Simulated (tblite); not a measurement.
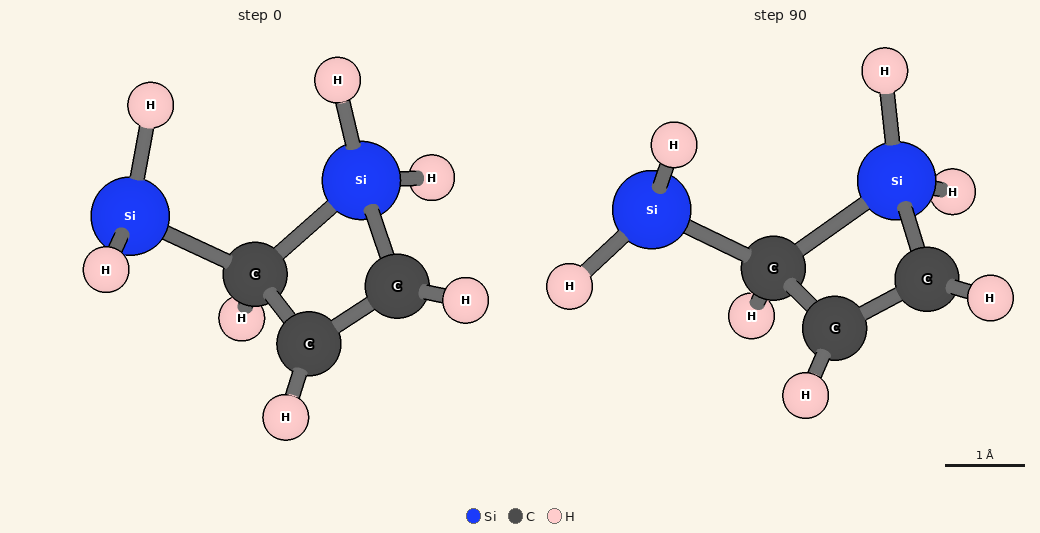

The structure of C3H7Si2 (multiplicity 2) before (left) and after (right) a relaxation, at one scale.

The picture is a ball-and-stick view, seen at a tilt.

All numbers below come from GFN2-xTB geometry optimisation, gas phase in tblite. 

What changed between the two?

Answer. After 90 geometry steps the energy has fallen by 12.7 kcal/mol. The atom that moves furthest after the best rigid fit is an H atom (1.13 Å). By element the largest moves are H 1.13 Å, Si 0.25 Å, C 0.23 Å. Near-neighbour distances that change, for instance: C–Si 1.810 → 1.941 Å, C–Si 1.838 → 1.881 Å, C–H 1.120 → 1.092 Å, C–C 1.481 → 1.501 Å. Bond angles that change, for instance: C–C–C 97.8° → 105.9°, C–C–H 131.6° → 124.8°, C–C–Si 93.6° → 86.9°. Among other motions, torsion angles change about C–Si by about 55°.

Timing: the GFN2-xTB geometry optimisation behind this (12 atoms in its input) took 0.47 s of wall time on one thread of Intel Xeon Platinum 8488C, with a peak memory of 0.18 GiB. The host was shared with other jobs, which can slow a run.
